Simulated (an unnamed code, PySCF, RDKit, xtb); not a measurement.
# SiCS2: a search for the lowest isomer, part 2 of 2

Task: start from the formula SiCS2, draw up candidate structures, narrow them down in stages, and characterise the one that lies lowest at 298.15 K.

xtb, the unnamed code and PySCF; isolated molecules. Earlier steps stand in the parts before.

## 12. Density, orbitals and dipole (PBE0/def2-TZVPD)

Contents of input.yaml:

```yaml
crystal:
  periodic: [false, false, false]
  atoms:
    - {symbol: C, position_ang: [1.135840, -1.833795, 0.939430]}
    - {symbol: S, position_ang: [0.088059, -1.120967, -0.377026]}
    - {symbol: S, position_ang: [2.652492, -1.575516, 1.441610]}
    - {symbol: Si, position_ang: [-0.536289, -2.686421, 1.003342]}
basis:
  gaussian: {orbitals: def2-TZVPD}
hamiltonian: {xc: pbe0}
output: {forces: true, orbitals: {seedname: orbitals}}
```

Launch:

```console
dft run input.yaml --threads 1 --pin off --max-ram 2610MiB --events-out events.jsonl --progress --plain --runs-dir runs
```

What it wrote, shortened:

```text
Warning: RAYON_NUM_THREADS=1 ignored (pool sized by the plan → 1); use --threads N
Functional definition: PBE0
  name "PBE0"
[...]
1100 factors; their error is unknown
[...]
mean field -30573.20536333 eV, -1123.5445738395 hartree, gradient 1.3e-5 eV, S^2 0.000000; 0 other end points of the search recorded, 0 dependent functions left out
[...]
reference -30573.20540628 eV, -1123.5445754177 hartree; 26, 26 occupied and 146, 146 virtual orbitals, 1100 factors
Total energy: -30573.20540628 eV, -1123.5445754177 hartree
Atom 0 at     1.135840    -1.833795     0.939430 Å, force    -0.055501     0.222615    -0.271050 eV/Å
Atom 1 at     0.088059    -1.120967    -0.377026 Å, force     0.315947    -0.729048     0.956203 eV/Å
Atom 2 at     2.652492    -1.575516     1.441610 Å, force    -0.782307    -0.106263    -0.288264 eV/Å
Atom 3 at    -0.536289    -2.686421     1.003342 Å, force     0.521860     0.612696    -0.396890 eV/Å
Dipole moment:    -0.476709    -0.200556    -0.028018 e Å
```

Run time: 8.1 s. Hardware: 1 thread of Arm Neoverse V2, shared host.

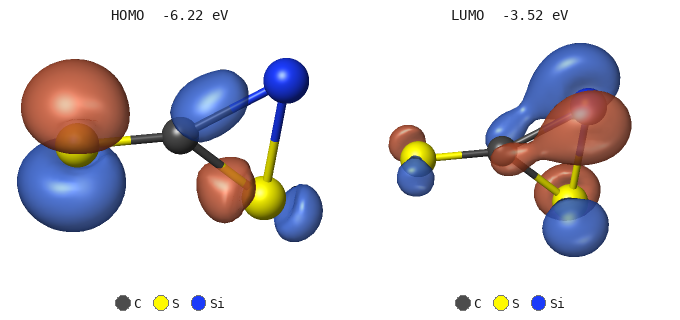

Frontier orbitals of this run, surfaces at ±0.2 Å^-3/2.

## 13. Frequencies after a tight-binding relaxation (GFN2-xTB)

Contents of start.xyz:

```xyz
4
c980a
C      1.135840    -1.833795     0.939430
S      0.088059    -1.120967    -0.377026
S      2.652492    -1.575516     1.441610
Si    -0.536289    -2.686421     1.003342
```

Launch:

```console
xtb start.xyz --gfn 2 --ohess tight
```

What it wrote, shortened:

```text
* xtb version 6.7.1
[...]
          :  # basis functions                  34          :
[...]
          :  # electrons                        20          :
[...]
          :  Hamiltonian                  GFN2-xTB          :
[...]
          :  net charge                          0          :
          :  unpaired electrons                  0          :
[...]
   *** convergence criteria satisfied after 13 iterations ***
[...]
   *** GEOMETRY OPTIMIZATION CONVERGED AFTER 10 ITERATIONS ***
[...]
   *** convergence criteria satisfied after 3 iterations ***
[...]
         ::                     SUMMARY                     ::
         :::::::::::::::::::::::::::::::::::::::::::::::::::::
         :: total energy             -10.286389986790 Eh    ::
         :: gradient norm              0.000014213467 Eh/a0 ::
         :: HOMO-LUMO gap              0.955897605007 eV    ::
         ::.................................................::
         :: SCC energy               -10.344059449918 Eh    ::
         :: -> isotropic ES            0.012669939325 Eh    ::
         :: -> anisotropic ES         -0.002232089036 Eh    ::
         :: -> anisotropic XC          0.000355770733 Eh    ::
         :: -> dispersion             -0.004219580147 Eh    ::
         :: repulsion energy           0.057669463129 Eh    ::
         :: add. restraining           0.000000000000 Eh    ::
         :: total charge              -0.000000000000 e     ::
         :::::::::::::::::::::::::::::::::::::::::::::::::::::
[...]
        10        2.0000           -0.3510658              -9.5530 (HOMO)
        11                         -0.3159372              -8.5971 (LUMO)
[...]
     #   Z          covCN         q      C6AA      α(0)
     1   6          2.825     0.017    27.629     8.613
     2  16          1.908    -0.221   150.502    20.648
     3  16          1.055    -0.253   149.935    20.709
     4  14          1.743     0.457   181.830    28.660
[...]
molecular dipole:
                 x           y           z       tot (Debye)
 q only:       -1.751      -1.194       0.394
   full:       -1.335      -0.930       0.322       4.217
molecular quadrupole (traceless):
[...]
          | TOTAL ENERGY              -10.286389986789 Eh   |
          | TOTAL ENTHALPY            -10.273609949756 Eh   |
          | TOTAL FREE ENERGY         -10.307914828981 Eh   |
          | GRADIENT NORM               0.000014113534 Eh/α |
[...]
```

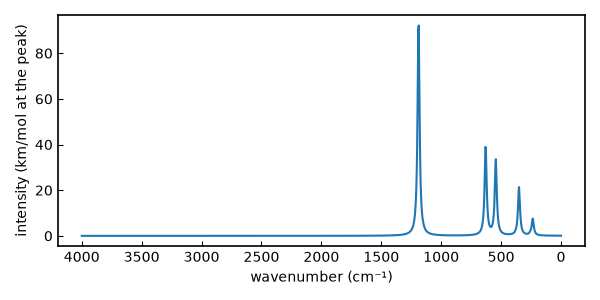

Harmonic infrared spectrum, unscaled, lines broadened by 10 cm⁻¹.

## 14. Electronic excitations (TD-CAM-B3LYP/def2-SVPD)

An in-house driver calls PySCF's response routines at TD-CAM-B3LYP/def2-SVPD; it has no typed input.

What it wrote:

```text
coarse grid: 5960 points
cycle   1  E = -1123.3976441854  dE =  4.457e-01  |g| = 3.865e-01  |ddm| = 2.601e+00
cycle   2  E = -1123.3505940273  dE =  4.705e-02  |g| = 6.104e-01  |ddm| = 1.331e+00
cycle   3  E = -1123.4563017374  dE = -1.057e-01  |g| = 6.119e-02  |ddm| = 6.959e-01
cycle   4  E = -1123.4574853134  dE = -1.184e-03  |g| = 3.290e-02  |ddm| = 1.525e-01
cycle   5  E = -1123.4578390488  dE = -3.537e-04  |g| = 6.047e-03  |ddm| = 5.433e-02
cycle   6  E = -1123.4578606527  dE = -2.160e-05  |g| = 4.405e-03  |ddm| = 1.923e-02
cycle   7  E = -1123.4578693998  dE = -8.747e-06  |g| = 1.378e-03  |ddm| = 9.943e-03
final grid: 46632 points
cycle   8  E = -1123.5735531253  dE = -4.070e-06  |g| = 2.068e-03  |ddm| = 1.314e-02
cycle   9  E = -1123.5735517663  dE =  1.359e-06  |g| = 3.222e-03  |ddm| = 6.096e-03
cycle  10  E = -1123.5735547003  dE = -2.934e-06  |g| = 1.962e-04  |ddm| = 3.467e-03
cycle  11  E = -1123.5735547462  dE = -4.590e-08  |g| = 2.029e-04  |ddm| = 7.591e-04
cycle  12  E = -1123.5735547697  dE = -2.347e-08  |g| = 5.197e-05  |ddm| = 6.044e-04
cycle  13  E = -1123.5735547716  dE = -1.955e-09  |g| = 2.575e-05  |ddm| = 1.576e-04
cycle  14  E = -1123.5735547720  dE = -3.824e-10  |g| = 4.138e-06  |ddm| = 7.978e-05
converged SCF energy = -1123.5735547720

Static polarisability (au): isotropic 84.488, principal 56.044 83.656 113.764

Singlet excitations
state   eV       nm        f      main configurations
  1   1.4885    832.9   0.00095   H->L 0.91
  2   3.0471    406.9   0.00439   H->L+1 0.86
  3   3.6689    337.9   0.03224   H-1->L 0.92
  4   3.7805    328.0   0.00353   H-2->L 0.93
  5   4.4569    278.2   0.01183   H->L+2 0.93
  6   4.6116    268.9   0.00783   H-3->L 0.85
  7   4.9859    248.7   0.04339   H-1->L+1 0.51, H->L+3 0.35
  8   5.3756    230.6   0.16369   H->L+3 0.46, H-1->L+1 0.39

Triplet excitations (Tamm-Dancoff, eV): 1.0930 2.2492 2.4687
```

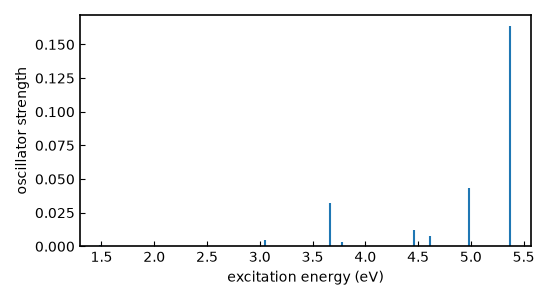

Vertical excitations as sticks.

The roots found:

```tsv
excited state	energy (eV)	strength
1	1.488	0.0009
2	3.047	0.0044
3	3.669	0.0322
4	3.780	0.0035
5	4.457	0.0118
6	4.612	0.0078
7	4.986	0.0434
8	5.376	0.1637
```

## 15. NMR shieldings (GIAO PBE0/pcSseg-1)

An in-house driver calls PySCF's response routines at GIAO PBE0/pcSseg-1; it has no typed input.

What it wrote:

```text
coarse grid: 5960 points
cycle   1  E = -1123.3773210749  dE =  4.654e-01  |g| = 3.041e-01  |ddm| = 2.466e+00
cycle   2  E = -1123.3041502264  dE =  7.317e-02  |g| = 5.827e-01  |ddm| = 1.236e+00
cycle   3  E = -1123.4128714323  dE = -1.087e-01  |g| = 8.389e-02  |ddm| = 7.408e-01
cycle   4  E = -1123.4143924970  dE = -1.521e-03  |g| = 4.692e-02  |ddm| = 1.399e-01
cycle   5  E = -1123.4149768029  dE = -5.843e-04  |g| = 1.028e-02  |ddm| = 5.542e-02
cycle   6  E = -1123.4149951843  dE = -1.838e-05  |g| = 7.324e-03  |ddm| = 2.288e-02
cycle   7  E = -1123.4150140472  dE = -1.886e-05  |g| = 7.813e-04  |ddm| = 1.112e-02
cycle   8  E = -1123.4150142439  dE = -1.967e-07  |g| = 1.889e-04  |ddm| = 1.315e-03
final grid: 46632 points
cycle   9  E = -1123.4426255597  dE =  1.020e-06  |g| = 8.289e-03  |ddm| = 1.784e-02
cycle  10  E = -1123.4425680949  dE =  5.746e-05  |g| = 1.666e-02  |ddm| = 2.131e-02
cycle  11  E = -1123.4426424967  dE = -7.440e-05  |g| = 1.241e-03  |ddm| = 1.509e-02
cycle  12  E = -1123.4426428756  dE = -3.788e-07  |g| = 3.272e-04  |ddm| = 1.572e-03
cycle  13  E = -1123.4426429101  dE = -3.453e-08  |g| = 1.146e-04  |ddm| = 5.871e-04
cycle  14  E = -1123.4426429141  dE = -3.959e-09  |g| = 4.647e-05  |ddm| = 2.116e-04
cycle  15  E = -1123.4426429148  dE = -7.640e-10  |g| = 6.608e-06  |ddm| = 7.386e-05
converged SCF energy = -1123.4426429148

GIAO shielding tensors (ppm)
atom      isotropic    diamagn.    paramagn.     s11        s22        s33       span
  0 C     -107.976     262.661    -370.637   -294.508   -143.125    113.705    408.213
  1 S     -519.186    1056.779   -1575.965  -2119.148   -517.659   1079.248   3198.396
  2 S     -760.998    1055.174   -1816.172  -2769.758   -294.436    781.200   3550.958
  3 Si     -34.979     875.089    -910.068   -615.020   -170.790    680.873   1295.892
```

Isotropic shieldings (absolute, not shifts):

```tsv
atoms	shielding (ppm)
C1	-108.0
S2	-519.2
S3	-761.0
Si4	-35.0
```

## 16. The cation at the same geometry (PBE0/def2-TZVPD)

Changes to input.yaml since step 12:

```diff
@@ -9,3 +9,4 @@
   gaussian: {orbitals: def2-TZVPD}
+total_charge: 1
+magnetization: {spin_polarized: true, initial_magnetization: 1}
 hamiltonian: {xc: pbe0}
-output: {forces: true, orbitals: {seedname: orbitals}}
```

Launch:

```console
dft run input.yaml --threads 1 --pin off --max-ram 2610MiB --events-out events.jsonl --progress --plain --runs-dir runs
```

What it wrote:

```text
Warning: RAYON_NUM_THREADS=1 ignored (pool sized by the plan → 1); use --threads N
Functional definition: PBE0
  name "PBE0"
  parameter a = 0.25
  parameter kappa = 0.804
  parameter beta = 0.06672455060314922
  exchange = (1 - a)*pbe_x(kappa = kappa, mu = beta*pi^2/3) + a*exact_x
  correlation = pbe_c(beta = beta)
1100 factors; their error is unknown
mean field evaluation 1: about -30553.0918 eV, gradient 4.8e1 eV
mean field evaluation 2: about -30521.3124 eV, gradient 8.2e1 eV
mean field evaluation 4: about -30563.0191 eV, gradient 1.7e1 eV
mean field evaluation 8: about -30564.9850 eV, gradient 2.9e-1 eV
mean field evaluation 16: about -30565.0515 eV, gradient 2.4e-3 eV
mean field -30565.05146103 eV, -1123.2449234568 hartree, gradient 8.4e-5 eV, S^2 0.762979; 2 other end points of the search recorded, 0 dependent functions left out
reference -30565.05149190 eV, -1123.2449245913 hartree; 26, 25 occupied and 146, 147 virtual orbitals, 1100 factors
Total energy: -30565.05149190 eV, -1123.2449245913 hartree
```

Wall time 18 s (1 thread of Arm Neoverse V2, shared host); peak memory 0.47 GiB.

Difference from the parent: 8.15 eV.

## 17. The anion at the same geometry (PBE0/def2-TZVPD)

Changes to input.yaml since step 16:

```diff
@@ -9,4 +9,5 @@
   gaussian: {orbitals: def2-TZVPD}
-total_charge: 1
+scf: {lower_state_search: off}
+hamiltonian: {xc: {name: PBE0}}
+total_charge: -1
 magnetization: {spin_polarized: true, initial_magnetization: 1}
-hamiltonian: {xc: pbe0}
```

Launch:

```console
dft run input.yaml --threads 1 --pin off --max-ram 2610MiB --events-out events.jsonl --progress --plain --runs-dir runs
```

What it wrote, shortened:

```text
Warning: RAYON_NUM_THREADS=1 ignored (pool sized by the plan → 1); use --threads N
Functional definition: PBE0
  name "PBE0"
[...]
1100 factors; their error is unknown
[...]
mean field -30574.97767386 eV, -1123.6097050502 hartree, gradient 3.2e-6 eV, S^2 0.757269; 0 other end points of the search recorded, 0 dependent functions left out
reference -30574.97770984 eV, -1123.6097063723 hartree; 27, 26 occupied and 145, 146 virtual orbitals, 1100 factors
Total energy: -30574.97770984 eV, -1123.6097063723 hartree
Checks for a lower state left out: stability, starts, cluster_reference, orbital_swaps, neighbouring_geometries, increment
```

Run time: 8.4 s. Hardware: 1 thread of Arm Neoverse V2, shared host.

Parent less the species with the added electron: 1.77 eV.

## 18. The triplet at the same geometry (PBE0/def2-TZVPD)

Changes to input.yaml since step 17:

```diff
@@ -9,5 +9,3 @@
   gaussian: {orbitals: def2-TZVPD}
-scf: {lower_state_search: off}
-hamiltonian: {xc: {name: PBE0}}
-total_charge: -1
-magnetization: {spin_polarized: true, initial_magnetization: 1}
+magnetization: {spin_polarized: true, initial_magnetization: 2}
+hamiltonian: {xc: pbe0}
```

Launch:

```console
dft run input.yaml --threads 1 --pin off --max-ram 2610MiB --events-out events.jsonl --progress --plain --runs-dir runs
```

What it wrote:

```text
Warning: RAYON_NUM_THREADS=1 ignored (pool sized by the plan → 1); use --threads N
Functional definition: PBE0
  name "PBE0"
  parameter a = 0.25
  parameter kappa = 0.804
  parameter beta = 0.06672455060314922
  exchange = (1 - a)*pbe_x(kappa = kappa, mu = beta*pi^2/3) + a*exact_x
  correlation = pbe_c(beta = beta)
1100 factors; their error is unknown
mean field evaluation 1: about -30566.8160 eV, gradient 3.2e1 eV
mean field evaluation 2: about -30547.7840 eV, gradient 6.2e1 eV
mean field evaluation 4: about -30572.1095 eV, gradient 3.2e0 eV
mean field evaluation 8: about -30572.1738 eV, gradient 1.6e-1 eV
mean field evaluation 16: about -30572.2406 eV, gradient 1.9e-3 eV
mean field evaluation 32: about -30572.2255 eV, gradient 1.1e0 eV
mean field -30572.24058063 eV, -1123.5091187292 hartree, gradient 5.9e-5 eV, S^2 2.010675; 4 other end points of the search recorded, 0 dependent functions left out
reference -30572.24062398 eV, -1123.5091203222 hartree; 27, 25 occupied and 145, 147 virtual orbitals, 1100 factors
Total energy: -30572.24062398 eV, -1123.5091203222 hartree
```

It took 18 s on 1 thread of Arm Neoverse V2, shared host; peak memory 0.47 GiB.

It lies 0.96 eV above the singlet.

## 19. Stability of the closed-shell solution (PBE0/def2-SVP)

Contents of run.py:

```python
# S=c1[si-][s+]1
from pyscf import gto, dft

mol = gto.M(
    atom=[
    ('C', (1.135840, -1.833795, 0.939430)),
    ('S', (0.088059, -1.120967, -0.377026)),
    ('S', (2.652492, -1.575516, 1.441610)),
    ('Si', (-0.536289, -2.686421, 1.003342)),
],
    basis='def2-svp',
    spin=0,
    verbose=3,
    max_memory=1860,
)

mf = dft.RKS(mol, xc='pbe0')
mf = mf.density_fit(auxbasis='def2-universal-jkfit')
mf.max_cycle = 100
mf.grids.level = 3
mf.kernel()
if not mf.converged:
    mf = mf.newton().run(mf.mo_coeff, mf.mo_occ)

energy = mf.e_tot
print('E(%s) = %.9f' % ('PBE0', energy))
mo_i, mo_e, stable_i, stable_e = mf.stability(internal=True, external=True, return_status=True)
print('stable: internal', stable_i, 'external', stable_e)
```

Launch:

```console
OMP_NUM_THREADS=1 python run.py
```

What it wrote:

```text
converged SCF energy = -1123.12410187277
E(PBE0) = -1123.124101873
<class 'pyscf.df.df_jk.DFRKS'> wavefunction is stable in the internal stability analysis
<class 'pyscf.df.df_jk.DFRKS'> wavefunction is stable in the real -> complex stability analysis
<class 'pyscf.df.df_jk.DFRKS'> wavefunction is stable in the RHF/RKS -> UHF/UKS stability analysis
stable: internal True external True
```

## 20. Outcome

The summary covers parts 1 to 2.

```
                                                      quantity                                                                     value
                                        lowest structure found                                            [S][C]1[Si][S]1 ‡, singlet, Cs
                                                 next finalist                       [S][C][Si][S] ‡, singlet, 13.1 kcal/mol higher in G
                     share at equilibrium, among the finalists                                                                   100.0 %
                                                        funnel  15 starts, 10 minima at GFN2-xTB, 12 screening runs, 3 relaxed, 3 ranked
harmonic wavenumbers, lowest and highest (PBE-D3(BJ)/def2-SVP)                                                         254 and 1187 cm⁻¹
                           rotational constants, same geometry                                                0.239, 0.0828, 0.0615 cm⁻¹
                               dipole moment (PBE0/def2-TZVPD)                                                                    2.49 D
                                 HOMO energy (PBE0/def2-TZVPD)                                                                  -6.22 eV
                                 LUMO energy (PBE0/def2-TZVPD)                                                                  -3.52 eV
                               HOMO–LUMO gap (PBE0/def2-TZVPD)                                                                   2.70 eV
                    lowest excitation (TD-CAM-B3LYP/def2-SVPD)                                                       1.49 eV (f = 0.001)
                  strongest of the states computed, same level                                                       5.38 eV (f = 0.164)
           lowest triplet excitation, same level, Tamm-Dancoff                                                                   1.09 eV
                                    vertical ionisation energy                                                                   8.15 eV
                                    vertical electron affinity                                                                   1.77 eV
                                 vertical triplet less singlet                                                                  +0.96 eV
```

In words: The search ends on `[S][C]1[Si][S]1` ‡. The margin of 13.1 kcal/mol over the next finalist is beyond the usual error of the last level; it says nothing of structures that weren't ranked. r2SCAN-D4/def2-SVP, PBE-D3(BJ)/def2-SVP, HF/def2-TZVPP and MP2/def2-TZVPP already put its bonding pattern lowest among the structures in one piece. A large T1 diagnostic among the finalists warns that one reference determinant may not suffice. It concerns: the winner; the finalist [S][C][Si][S] ‡ (singlet). The search is not exhaustive (a finite list of starts, one conformer a finalist), so a lower isomer can't be ruled out.

‡ marks the bonded skeleton alone, with all bonds drawn single: no Lewis structure was assigned that passes a check against the bond lengths.
